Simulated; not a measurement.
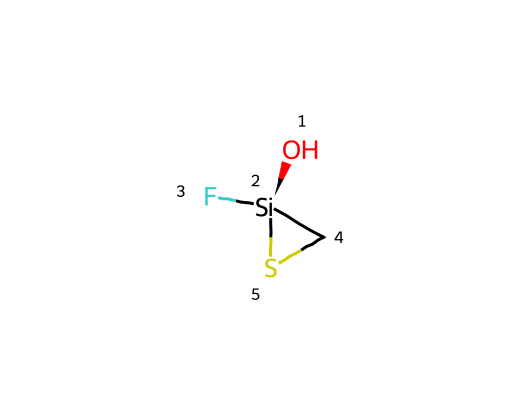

Skeletal drawing with numbered atoms; wedges and dashes mark any stereocentres. The configuration is that of a computed structure (PBE-D4/def2-SVP).

### Give the R/S and E/Z labels.

Si2: R.

### Give a SMILES with the stereochemistry.

O[Si@@]1(F)CS1

Timing: the calculation behind this (8 atoms in its input) needed 21 s of wall time on 2 threads of Arm Neoverse V2. The host was shared, so the time is rough. The program was a development build.
